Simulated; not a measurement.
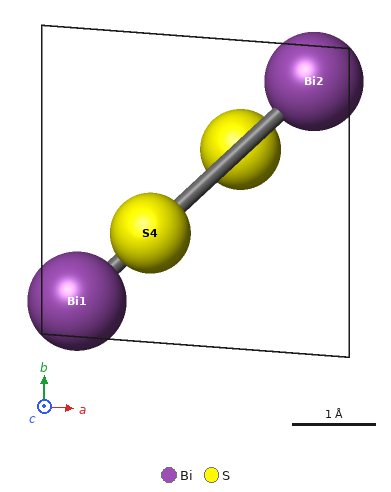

*The structure (ball-and-stick view of the cell of the calculation, along the c axis; atoms are numbered from 1 in the order of the input).*

**Run report: BiS, single-point calculation**

System: BiS (C2/m, 4 atoms in the cell).
Method: DFT, LDA, all-electron LAPW, scalar-relativistic, no spin polarisation.

It belongs to a series of runs on one base structure; here: reactant 1, LAPW. Figures and captions count atoms from 1; the log counts them from 0 in places.

## The program's output
```
LAPW: plane waves up to 7.635 Å⁻¹, error target 5.0e-4 eV per atom; small_component_spin mean_spin; S in spheres of 1.208 Å, 14 of its electrons in bands, Dirac shells []; Bi in spheres of 1.557 Å, 37 of its electrons in bands, Dirac shells [] (how accurate: hamiltonian.pseudopotentials.lapw.basis_error, Limitations)
Engine: dft, x86_64-unknown-linux-gnu
Pseudopotentials: kind: all_electron
Pseudopotential: Bi, LAPW, valence charge 37, lapw/all_electron/scalar/gaussian/Bi, Koelling and Harmon's equation, gaussian nucleus
Pseudopotential: S, LAPW, valence charge 14, lapw/all_electron/scalar/gaussian/S, Koelling and Harmon's equation, gaussian nucleus
Functional definition: SPW92
  exchange = slater_x
  correlation = pw_c
Crystal: 4 atoms, lattice volume = 103.573 Å³
Basis set: ecut = 222.10546701137716 eV, 765 PW (Γ), exchange–correlation at level 2
Bands: 62, of which v1, the nominal top of the filled ones, is band 51 counted from 1 (50 counted from 0)
Symmetry: 4 space group operations
Space group: C2/m (ITA 12), of the structure as read, at distance tolerance 4.7e-5 Å
k-points: 57 of 192
Non-local potential: Bi, projectors of the file, none
Non-local potential: S, projectors of the file, none
Initial density: superposition of atomic densities (chi_scale 0.1, normalization cell, long waves kept (reshape's long-wave potential 0.14 eV rms))
Initial wavefunctions: plane waves of lowest kinetic energy (no species holds an atomic orbital)
Functional: x = slater, c = lda
iter 1 solved again at ethr=2.32e-3 eV; its pass at ethr=1.00e-1 eV (dr2=2.37e0 eV) is discarded
SCF iter   1: F=—  HF=-1192453.139142 eV  |F-HF|=—  |Δ(HF+E_count)|=         —  Δρ=3.16e-2  dr2=2.37e0  ethr=2.32e-3  ⟨swp⟩=2.0  Hψ=22102  notcnv=0
preconditioner: auto → Resta (q_TF=auto, 2.721 Å⁻¹)  ε∞=2.5  [insulator: Δε(μ)=0.184 eV  Ē_g=19.261 eV  σ=0.050 eV  W_gap=0.73  n_scr=32 (ndim 8)  ℏωp=23.6 eV  f_vac=0.101  D(μ)=0.41/eV (n_scr^D=0)  ε∞_Penn≈2.5]
iter 2 solved again at ethr=1.15e-4 eV; its pass at ethr=2.32e-3 eV (dr2=1.17e-1 eV) is discarded
SCF iter   2: F=—  HF=-1192452.382396 eV  |F-HF|=—  |Δ(HF+E_count)|=   7.57e-1  Δρ=8.77e-3  dr2=1.17e-1  ethr=1.15e-4  ⟨swp⟩=2.0  Hψ=18038  notcnv=0
preconditioner: auto → LDOS  [metal: Δε(μ)=0.079 eV  Ē_g=19.534 eV  σ=0.050 eV  W_gap=0.37  n_scr=32 (ndim 8)  ℏωp=23.6 eV  f_vac=0.111  D(μ)=0.71/eV (n_scr^D=2)  β→1.0]
SCF iter   3: F=—  HF=-1192452.348128 eV  |F-HF|=—  |Δ(HF+E_count)|=         —  Δρ=2.91e-3  dr2=2.78e-2  ethr=1.15e-4  ⟨swp⟩=2.0  Hψ=10980  notcnv=0
the basis was enlarged: its passes take 535.3 KiB over the memory plan, 2 of 2 planned eigensolver slots
SCF iter   4: F=—  HF=-1192452.349501 eV  |F-HF|=—  |Δ(HF+E_count)|=   1.37e-3  Δρ=2.18e-3  dr2=2.89e-2  ethr=2.73e-5  ⟨swp⟩=3.0  Hψ=11364  notcnv=0
SCF iter   5: F=—  HF=-1192452.342392 eV  |F-HF|=—  |Δ(HF+E_count)|=   7.11e-3  Δρ=8.22e-4  dr2=3.94e-3  ethr=2.73e-5  ⟨swp⟩=2.0  Hψ=10187  notcnv=0
SCF iter   6: F=—  HF=-1192452.341077 eV  |F-HF|=—  |Δ(HF+E_count)|=   1.31e-3  Δρ=2.04e-4  dr2=2.26e-4  ethr=3.86e-6  ⟨swp⟩=2.0  Hψ=10401  notcnv=0
SCF iter   7: F=—  HF=-1192452.341013 eV  |F-HF|=—  |Δ(HF+E_count)|=   6.40e-5  Δρ=3.00e-5  dr2=2.57e-6  ethr=2.22e-7  ⟨swp⟩=2.0  Hψ=10393  notcnv=0
SCF iter   8: F=-1192452.341012 eV  HF=-1192452.341012 eV  |F-HF|=1.68e-8  |Δ(HF+E_count)|=   4.34e-7  Δρ=3.30e-6  dr2=2.00e-8  ethr=2.52e-9  ⟨swp⟩=2.1  Hψ=10396  notcnv=0
SCF 1 converged in 8 iterations: F = -1192452.341012 eV  dr2 = 2.00e-8
SCF converged after 8 iterations
Free energy (F): -1192452.341012 eV
Harris-Foulkes:  -1192452.341012 eV  (|F-HF|=1.68e-8)
Internal energy: -1192452.334335 eV  (E = F + TS)
E sigma→0 (E₀):  -1192452.337674 eV
Entropy (-TS):   -0.006677 eV (-1.669 meV/atom)
Fermi energy:    12.142030 eV
--- Per-component energies (eV) ---
  E_band       = -7887.873910
  E_kinetic    = 1376696.108382
  E_xc         = -22313.938076
  E_electrostatic = -2546834.504641  (all electrons and nuclei)
  E_smearing   = -0.006677  (= −TS)
  E_closure    = 0.000000  (closes the sum)
  E_atoms      = -1192433.014045  (free atoms, spherical and without spin; not in F)
  Σ components = -1192452.341012   (vs F -1192452.341012, Δ=0.00e0)
  Basis errors (estimates in eV, not in F): energy 2.1e-4 per atom: plane waves 1.8e-4 (1.0e-4 summed), levels above the bands 5.4e-78, relativity 5.3e-9, radial functions 3.4e-5, core shells 2.3e-8; eigenvalues (radial functions only) 1.7e-6; not estimated: angular momenta, meshes, grids; target (lapw.basis_error) 5.0e-4; muffin-tin radii S 1.208 Å, Bi 1.557 Å
--- Forces (eV/Å), atoms counted from 1 ---
  atom   1  Bi    -0.00137799    -0.00000000    -0.00060203
  atom   2  Bi     0.00137799     0.00000000     0.00060203
  atom   3  S      0.00063532     0.00000000     0.00061882
  atom   4  S     -0.00063532    -0.00000000    -0.00061882
  max |Σ_I F_I| component: 2.17e-19 eV/Å
--- Stress (GPa, compression-positive) ---
        0.046822       0.000000      -0.008285
        0.000000       0.059054      -0.000000
       -0.008285      -0.000000      -0.015258
  P = ⅓ Tr σ = 0.0302 GPa (0.302 kbar)
--- Band table (eV; the first three rows and the last of 57) ---
  k-point 0: bands = ["-192.8088", "-192.8088", "-141.6339", "-141.6339", "-138.5457", "-138.5457", "-138.5456", "-138.5456", "-138.4390", "-138.4390", "-136.8972", "-136.8972", "-136.8972", "-136.8972", "-136.8734", "-136.8734", "-136.8702", "-136.8702", "-136.8539", "-136.8539", "-136.8538", "-136.8538", "-136.8475", "-136.8475", "-79.7841", "-79.7840", "-79.7839", "-79.7838", "-79.6968", "-79.6940", "-11.2441", "-11.2372", "-11.2235", "-11.2073", "-11.2001", "-11.1329", "-11.1328", "-11.0722", "-11.0721", "-11.0363", "-2.9873", "-2.0105", "2.9230", "3.5091", "6.7596", "8.0249", "8.0381", "8.1780", "8.1913", "10.5803", "12.8449", "14.4320", "15.5296", "15.5936", "15.7747", "15.9303", "17.1141", "17.2350", "17.2594", "20.0123", "20.0200", "21.2149"]
  k-point 1: bands = ["-192.8088", "-192.8088", "-141.6339", "-141.6339", "-138.5457", "-138.5457", "-138.5456", "-138.5456", "-138.4390", "-138.4390", "-136.8972", "-136.8972", "-136.8972", "-136.8972", "-136.8734", "-136.8734", "-136.8702", "-136.8702", "-136.8539", "-136.8539", "-136.8538", "-136.8538", "-136.8475", "-136.8475", "-79.7841", "-79.7840", "-79.7839", "-79.7838", "-79.6968", "-79.6941", "-11.2449", "-11.2363", "-11.2271", "-11.2067", "-11.2007", "-11.1361", "-11.1360", "-11.0689", "-11.0688", "-11.0320", "-2.7850", "-2.2984", "2.6815", "3.9874", "7.4445", "7.8238", "7.8370", "8.4031", "8.4162", "9.5594", "11.2310", "15.3081", "15.7487", "15.7719", "15.9083", "16.6377", "16.9429", "16.9628", "19.2431", "19.2944", "19.2953", "20.3127"]
  k-point 2: bands = ["-192.8088", "-192.8088", "-141.6339", "-141.6339", "-138.5457", "-138.5457", "-138.5456", "-138.5456", "-138.4390", "-138.4390", "-136.8972", "-136.8972", "-136.8972", "-136.8972", "-136.8734", "-136.8734", "-136.8702", "-136.8702", "-136.8539", "-136.8539", "-136.8538", "-136.8538", "-136.8475", "-136.8475", "-79.7841", "-79.7840", "-79.7839", "-79.7839", "-79.6968", "-79.6940", "-11.2392", "-11.2317", "-11.2196", "-11.2109", "-11.2037", "-11.1358", "-11.1329", "-11.0741", "-11.0716", "-11.0314", "-2.8466", "-1.9022", "2.5840", "3.1105", "6.6348", "8.1650", "8.3145", "8.3636", "8.6760", "10.5877", "12.4664", "14.2945", "14.8074", "15.0336", "15.7199", "16.4686", "16.6282", "17.1396", "17.4948", "19.7019", "19.9973", "20.5128"]
  k-point 56: bands = ["-192.8088", "-192.8088", "-141.6339", "-141.6338", "-138.5457", "-138.5457", "-138.5456", "-138.5456", "-138.4390", "-138.4390", "-136.8972", "-136.8972", "-136.8972", "-136.8972", "-136.8734", "-136.8734", "-136.8702", "-136.8702", "-136.8539", "-136.8539", "-136.8538", "-136.8538", "-136.8475", "-136.8475", "-79.7842", "-79.7841", "-79.7840", "-79.7840", "-79.6968", "-79.6940", "-11.2780", "-11.2696", "-11.1849", "-11.1647", "-11.1590", "-11.1514", "-11.1480", "-11.0831", "-11.0799", "-10.9838", "-0.3664", "-0.2864", "0.8545", "1.9337", "5.5245", "5.6682", "6.1273", "6.3082", "9.0738", "9.5741", "11.4985", "14.1971", "14.5491", "14.8712", "16.6920", "17.1099", "18.0426", "18.1732", "19.9666", "20.4221", "21.2117", "22.9007"]
```

This output came from the following input.

## Input
```yaml
crystal:
  lattice:
    - [2.7497466351, -2.7581390322, -0.1787357904]
    - [2.7497466351, 2.7581390322, -0.1787357904]
    - [-2.2874435103, 0.0, 6.9769197242]
  atoms:
    - { symbol: Bi, position: [0.1150915276, 0.1150915276, 0.2301775447] }
    - { symbol: Bi, position: [0.8849084724, 0.8849084724, 0.7698224553] }
    - { symbol: S, position: [0.6465598847, 0.6465598847, 0.2869940011] }
    - { symbol: S, position: [0.3534401153, 0.3534401153, 0.7130059989] }
kpoints:
  mp_grid: { grid: [8, 8, 3] }
scf:
  occupations: { method: fermi_dirac, width: 0.05 }
hamiltonian:
  xc: lda
  pseudopotentials: { kind: all_electron, lapw: { basis_error: 0.0005 } }
output:
  forces: true
  stress: true
  eigenvalues: true
```

Launch command:
```bash
dft run input.yaml --threads 2 --pin off --max-ram 5120MiB --backend cpu --events-out ev --progress --plain --runs-dir out
```

## Summary

```tsv
quantity	value
outcome	converged
space group (tolerance 0.01 Å)	C2/m (12)
electrons in bands (core shells apart)	102
free energy	−1192452.3410 eV
Fermi energy	12.142 eV
pressure	0.03 GPa
largest force (length of the vector)	0.002 eV/Å
hardware	2 threads of Intel Xeon (Granite Rapids), 64 GiB of memory available, shared host
wall time	18 s (CPU time 34 s)
peak memory	0.74 GiB
```

## Remarks

Spin–orbit coupling is left out, which matters for Bi.
